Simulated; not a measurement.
# H₅InOSi (SMILES [SiH3][O][InH2]): what the fields show

```xyz
8

Si   -0.7530    1.1243   -0.4236
O     0.5865    0.3448    0.0551
In    1.1317   -1.4947    0.5927
H    -1.9356    0.2104   -0.4854
H    -0.5654    1.7123   -1.7803
H    -1.0857    2.2302    0.5186
H     2.7897   -1.5279    0.9744
H    -0.1682   -2.5994    0.5484
```

Geometry: PBE0-D4/def2-TZVP; core potentials replace the inner electrons of In.

These are results of RKS PBE0-D4/def2-TZVPP, not measurements.

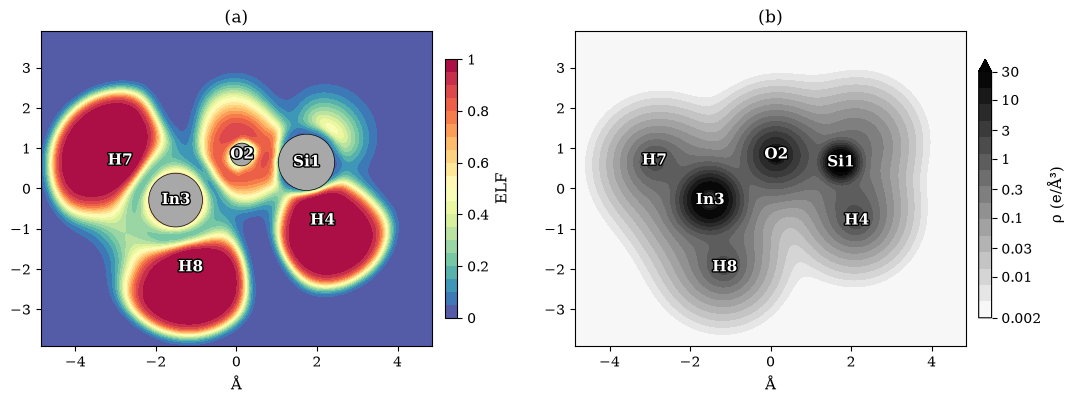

Figure 1. (a) ELF; (b) electron density on the plane of atoms O2, In3 and H7. Grey discs cover the atomic cores in the ELF map.

> What does the map show?

- Atoms in the plane: Si, O, In and H.
- Si–O (1.62 Å): ρ at the midpoint is about 1.2 e/Å³; the ELF peaks at about 0.85 between the atoms (a short, strongly polar bond).
- In–O (1.99 Å): ρ is about 0.74 e/Å³ halfway; the ELF peaks at about 0.80 in the valence shell of O, 0.6 Å from its nucleus, and drops to about 0.15 between the two atoms.
- Si–H (1.50 Å): ρ is about 0.79 e/Å³ halfway; the ELF climbs to about 1 towards the hydrogen, as it does in any bond to H.
- In–H (1.70 Å): ρ at the midpoint is about 1.3 e/Å³; the ELF climbs to about 1 towards the hydrogen.
- The ELF also peaks beside O2, away from the bonds: lone-pair regions.

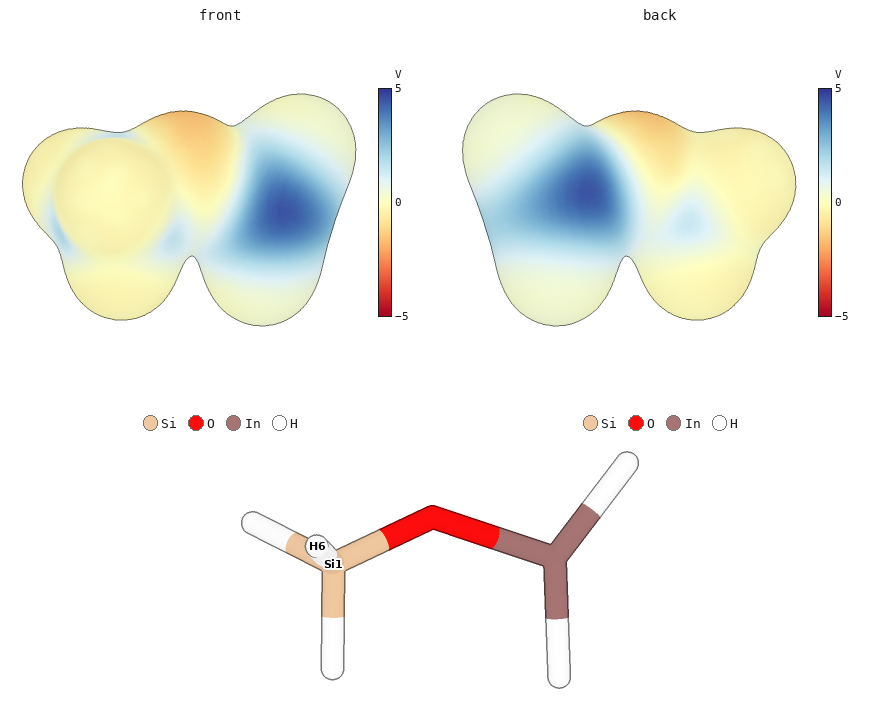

Figure 2. The electrostatic potential painted on the density surface at 0.004 e/bohr³, seen from the front and from behind; red is negative and blue positive. The bare structure is drawn below in the same view.

> Where is the surface potential most negative and most positive?

The most negative region (about −1.5 V) lies over O2, the most positive (about +4.4 V) over In3. O2 is a likely acceptor of a hydrogen bond.

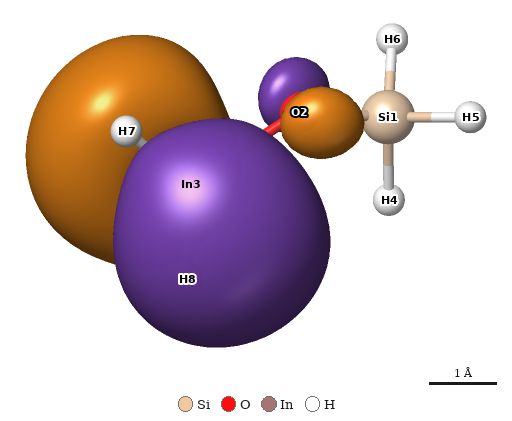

Figure 3. The LUMO at ±0.08 Å⁻³ᐟ² (orange and purple are the two phases), seen at an oblique angle.

> Describe this orbital and give its energy.

It lies mainly on In3 (about 85 %). Its energy is −1.79 eV.

Time and hardware: a run of the PBE0-D4/def2-TZVPP single point behind this (8 atoms in its input) took 3.9 s on 2 threads (processor not recorded). The program was a development build.
